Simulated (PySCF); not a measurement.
## Electronic structure of C2H9FN2Si2 in real space

```xyz
16

C    -1.4992    1.8572   -0.3127
N    -1.6421    1.0800    0.6604
C    -1.5449   -0.3260    0.4811
Si    0.1459   -0.8806    1.1934
N     1.4367   -0.2111    0.2396
Si    1.8540   -0.5377   -1.3981
F     0.5623   -0.3207   -2.3363
H    -1.5413    2.9213   -0.1302
H    -1.3381    1.5315   -1.3455
H    -2.3467   -0.7942    1.0538
H    -1.6327   -0.6326   -0.5716
H     0.3396   -0.3553    2.5417
H     0.2255   -2.3425    1.1152
H     1.9711    0.5114    0.6906
H     2.8255    0.4493   -1.8339
H     2.1767   -1.9409   -1.5963
```

Geometry: GFN2-xTB.

The calculation used PySCF 2.14.0, PBE0/def2-SVPD, SCF density, gas phase.

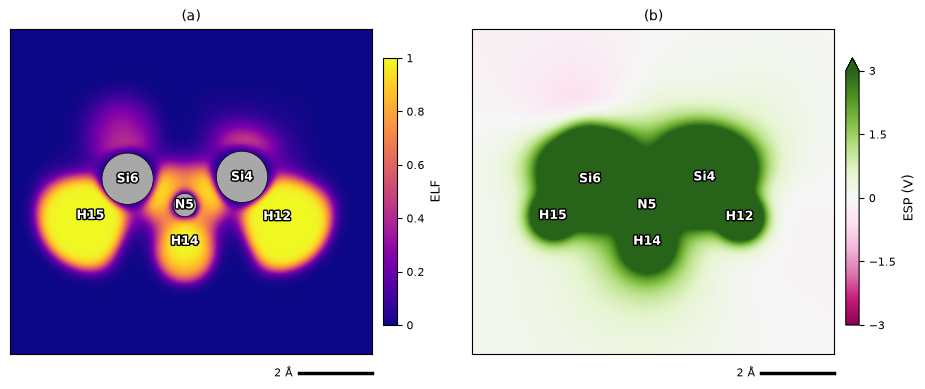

Figure 1. (a) ELF; (b) molecular electrostatic potential on the plane of atoms N5, Si4 and H12. Grey discs cover the atomic cores in the ELF map.

Describe what can be read from this map.

- Atoms in the plane: Si, N and H.
- Si–N (1.72 Å): the ELF peaks at about 0.90 between the atoms; a polar covalent bond.
- N–H (1.01 Å): the ELF climbs to about 1 towards the hydrogen, as it does in any bond to H: a covalent bond by its length.
- In this plane, outside the dense part of the molecule, the potential is most negative (−0.5 V) near F7, which lies off the plane.

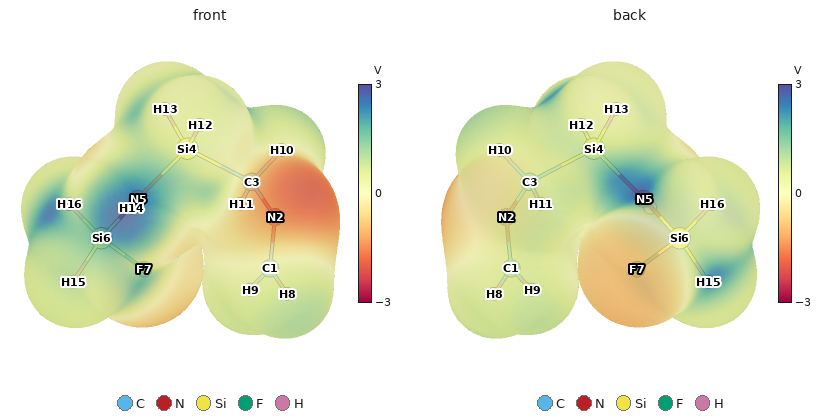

Figure 2. The molecular electrostatic potential painted on the density surface at 0.004 e/bohr³, seen from the front and from behind; red is negative and blue positive.

Which sites attract a positive test charge, and which a negative one?

A positive charge is drawn to the negative regions and a negative charge to the positive ones. The most negative region (about −2.0 V) lies over N2, the most positive (about +2.7 V) over Si6 and H14. N2 is a likely acceptor of a hydrogen bond.

How polar is the molecule by this calculation?

Its dipole moment is 1.52 D.

Cost: the TDDFT PBE0/def2-SVPD run behind this (16 atoms in its input) took 93 s (wall time) on one thread of Arm Neoverse N1, with a peak memory of 0.88 GiB. The host was shared, so the time is rough.
